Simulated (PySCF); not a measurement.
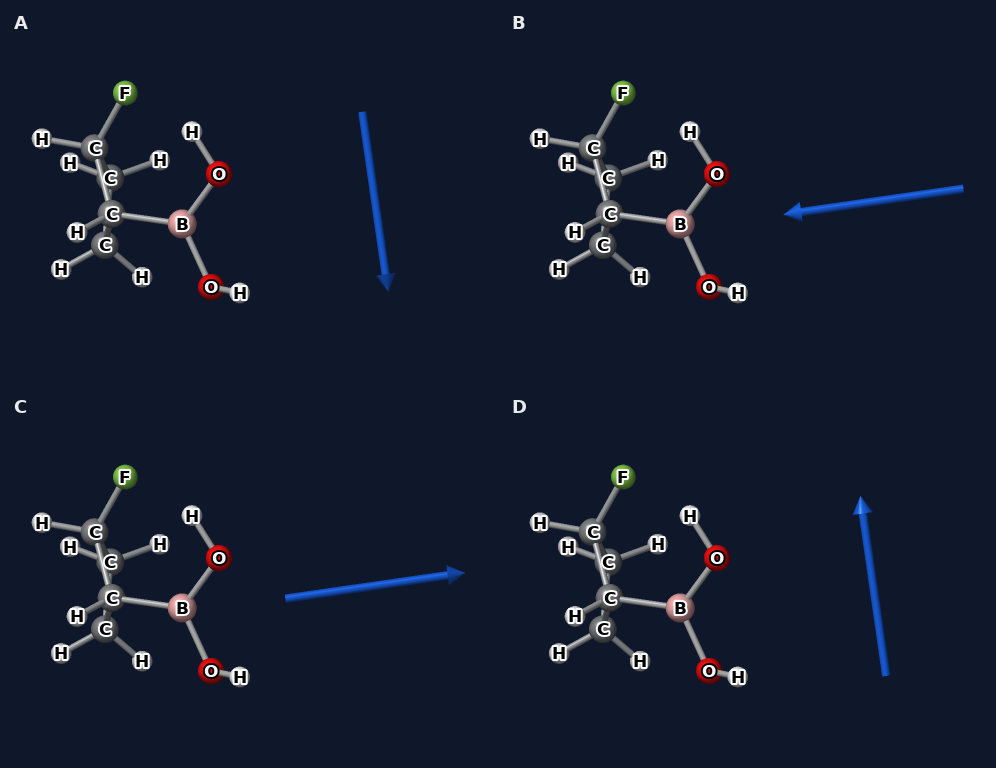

The same molecule four times, each with an arrow. Geometry: a frame of a GFN2-xTB molecular-dynamics simulation, not a minimum. Method: PBE0/pcSseg-1, gas phase (PySCF 2.14.0).

Which arrow points along the dipole moment, from the negative to the positive end?

Answer. B. The dipole moment is 1.54 D.

The PBE0/pcSseg-1 NMR shielding run behind this (16 atoms in its input) took 59 s of wall time on one thread (processor not recorded).
